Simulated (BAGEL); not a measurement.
# CH6GaSi (SMILES [CH3][Ga][SiH3]): ROHF/cc-pVDZ (density fitting with qzvpp-jkfit)

Aim: the vertical doublet–quartet gap of CH6GaSi at ROHF/cc-pVDZ (density fitting with qzvpp-jkfit), from 2 runs. 

The results are computed with BAGEL 1.2.2.

5 further runs of the same task are left out: 3 that didn't finish, 2 set aside as unsound or not needed.

**1. The structure to begin with**

CH6GaSi: 9 atoms, total charge 0, spin state doublet. As SMILES, `[CH3][Ga][SiH3]`. The coordinates come from a PBE0-D4/def2-TZVP relaxation.

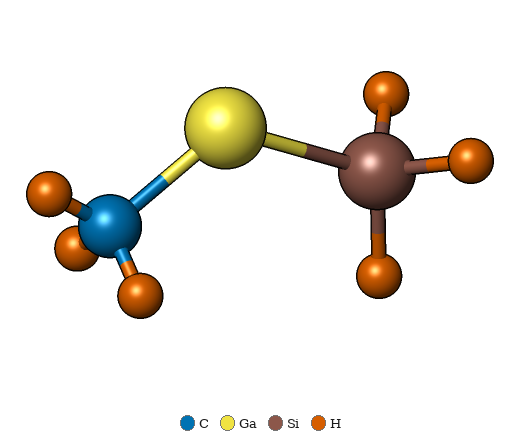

The structure, seen from a chosen angle (carbon blue, gallium yellow, silicon brown, hydrogen orange).

**2. A single-point energy at ROHF/cc-pVDZ (density fitting with qzvpp-jkfit)**

File input.json:

```json
{ "bagel": [

{
  "title": "molecule",
  "basis": "cc-pvdz.json",
  "df_basis": "qzvpp-jkfit",
  "angstrom": true,
  "geometry": [
    { "atom": "C", "xyz": [      -0.932500,       1.329700,      -1.144900 ] },
    { "atom": "Ga", "xyz": [       0.722200,       0.829100,      -0.157900 ] },
    { "atom": "Si", "xyz": [       0.944900,      -1.267800,       1.096800 ] },
    { "atom": "H", "xyz": [      -1.150000,       0.556100,      -1.887900 ] },
    { "atom": "H", "xyz": [      -0.852800,       2.293700,      -1.646200 ] },
    { "atom": "H", "xyz": [      -1.769800,       1.360000,      -0.440700 ] },
    { "atom": "H", "xyz": [       2.116100,      -2.019800,       0.562300 ] },
    { "atom": "H", "xyz": [      -0.230700,      -2.189400,       1.080800 ] },
    { "atom": "H", "xyz": [       1.241100,      -0.937900,       2.520500 ] }
  ]
},

{ "title": "rohf", "nopen": 1 },

{ "title": "print", "file": "orbitals.molden", "orbitals": true }

]}
```

The basis set cc-pVDZ is read from a file made from the Basis Set Exchange's data (not shown).

Started as:

```
$ BAGEL_NUM_THREADS=1 BAGEL input.json > input.out
```

What it wrote:

```text
* using 1 threads per process

  ===============================================================
  ===============================================================

  *** Geometry ***

  { "atom" : "C", "xyz" : [     -1.762170,      2.512769,     -2.163547 ] },
  { "atom" : "Ga", "xyz" : [      1.364760,      1.566772,     -0.298388 ] },
  { "atom" : "Si", "xyz" : [      1.785602,     -2.395795,      2.072652 ] },
  { "atom" : "H", "xyz" : [     -2.173185,      1.050877,     -3.567614 ] },
  { "atom" : "H", "xyz" : [     -1.611558,      4.334465,     -3.110867 ] },
  { "atom" : "H", "xyz" : [     -3.344437,      2.570028,     -0.832802 ] },
  { "atom" : "H", "xyz" : [      3.998849,     -3.816869,      1.062593 ] },
  { "atom" : "H", "xyz" : [     -0.435960,     -4.137366,      2.042416 ] },
  { "atom" : "H", "xyz" : [      2.345339,     -1.772374,      4.763055 ] },

  Number of auxiliary basis functions:      577

  Since a DF basis is specified, we compute 2- and 3-index integrals:
    o Being stored without compression. Storage requirement is 0.037 GB

  Number of basis functions:       89
  Number of electrons      :       57

    * METHOD: MOLECULE                             0.54

  *** Open-shell HF ***

  === Nuclear Repulsion ===
   221.7518236190

      * DIIS with orbital gradients will be used.

  === ROHF iteration (cc-pvdz.json) ===
      0      -2253.31511292          0.02455878           0.30
      1      -2253.43826565          0.01257340           0.30
      2      -2253.46443088          0.00592722           0.24
      3      -2253.47190274          0.00144523           0.24
      4      -2253.47372580          0.00043352           0.23
      5      -2253.47404752          0.00014938           0.26
      6      -2253.47411442          0.00004141           0.23
      7      -2253.47413484          0.00001645           0.23
      8      -2253.47413895          0.00000480           0.24
      9      -2253.47414015          0.00000156           0.23
     10      -2253.47414072          0.00000058           0.24
     11      -2253.47414067          0.00000016           0.25
     12      -2253.47414071          0.00000007           0.28
     13      -2253.47414071          0.00000003           0.26
     14      -2253.47414072          0.00000001           0.26
    * SCF iteration converged.

    * S^2 (ROHF) is 0.7500

    * Permanent dipole moment:
           (    0.227014,    -0.281468,     0.255074) a.u.

    * METHOD: ROHF                                 4.20

    * METHOD: PRINT                                0.02

  ===============================================================
```

It took 5.1 s on 1 thread of Intel Xeon Platinum 8375C at 2.90GHz (Ice Lake), shared host; peak memory 0.16 GiB.

**3. The quartet**

input.json, as its differences from that of step 2:

```diff
@@ -20,3 +20,3 @@
 
-{ "title": "rohf", "nopen": 1 },
+{ "title": "rohf", "nopen": 3 },
```

The basis set cc-pVDZ is read from a file made from the Basis Set Exchange's data (not shown).

Started as:

```
$ BAGEL_NUM_THREADS=1 BAGEL input.json > input.out
```

What it wrote:

```text
* using 1 threads per process

  ===============================================================
  ===============================================================

  *** Geometry ***

  { "atom" : "C", "xyz" : [     -1.762170,      2.512769,     -2.163547 ] },
  { "atom" : "Ga", "xyz" : [      1.364760,      1.566772,     -0.298388 ] },
  { "atom" : "Si", "xyz" : [      1.785602,     -2.395795,      2.072652 ] },
  { "atom" : "H", "xyz" : [     -2.173185,      1.050877,     -3.567614 ] },
  { "atom" : "H", "xyz" : [     -1.611558,      4.334465,     -3.110867 ] },
  { "atom" : "H", "xyz" : [     -3.344437,      2.570028,     -0.832802 ] },
  { "atom" : "H", "xyz" : [      3.998849,     -3.816869,      1.062593 ] },
  { "atom" : "H", "xyz" : [     -0.435960,     -4.137366,      2.042416 ] },
  { "atom" : "H", "xyz" : [      2.345339,     -1.772374,      4.763055 ] },

  Number of auxiliary basis functions:      577

  Since a DF basis is specified, we compute 2- and 3-index integrals:
    o Being stored without compression. Storage requirement is 0.037 GB

  Number of basis functions:       89
  Number of electrons      :       57

    * METHOD: MOLECULE                             0.56

  *** Open-shell HF ***

  === Nuclear Repulsion ===
   221.7518236190

      * DIIS with orbital gradients will be used.

  === ROHF iteration (cc-pvdz.json) ===
      0      -2253.22950036          0.01821650           0.22
      1      -2253.32270978          0.00790242           0.24
      2      -2253.33963903          0.00415547           0.22
      3      -2253.34406106          0.00160098           0.22
      4      -2253.34651181          0.00084681           0.21
      5      -2253.34746289          0.00067424           0.21
      6      -2253.34828951          0.00052199           0.22
      7      -2253.34890008          0.00034079           0.22
      8      -2253.34917076          0.00009090           0.23
      9      -2253.34931785          0.00005314           0.21
     10      -2253.34930506          0.00002107           0.23
     11      -2253.34931202          0.00000344           0.27
     12      -2253.34931673          0.00000099           0.26
     13      -2253.34931652          0.00000028           0.25
     14      -2253.34931660          0.00000010           0.26
     15      -2253.34931660          0.00000004           0.26
     16      -2253.34931660          0.00000002           0.26
     17      -2253.34931660          0.00000001           0.27
    * SCF iteration converged.

    * S^2 (ROHF) is 3.7500

    * Permanent dipole moment:
           (    0.426453,     0.564281,    -0.129914) a.u.

    * METHOD: ROHF                                 4.59

    * METHOD: PRINT                                0.01

  ===============================================================
```

Run time: 5.4 s. Hardware: 1 thread of Intel Xeon Platinum 8375C at 2.90GHz (Ice Lake), shared host; peak memory 0.16 GiB.

**4. Summary of results**

At ROHF/cc-pVDZ (density fitting with qzvpp-jkfit):

| quantity | value |
| --- | --- |
| doublet: total energy | -2253.47414 Eh |
| doublet: dipole moment | 1.12 D |
| doublet: ⟨S²⟩ | 0.750 |
| quartet: total energy | -2253.34932 Eh |
| quartet: dipole moment | 1.83 D |
| quartet: ⟨S²⟩ | 3.750 |
| vertical energy of the quartet above the doublet | 3.397 eV |

**Reading.** At this shape the quartet lies 3.40 eV (78 kcal/mol) above the doublet.
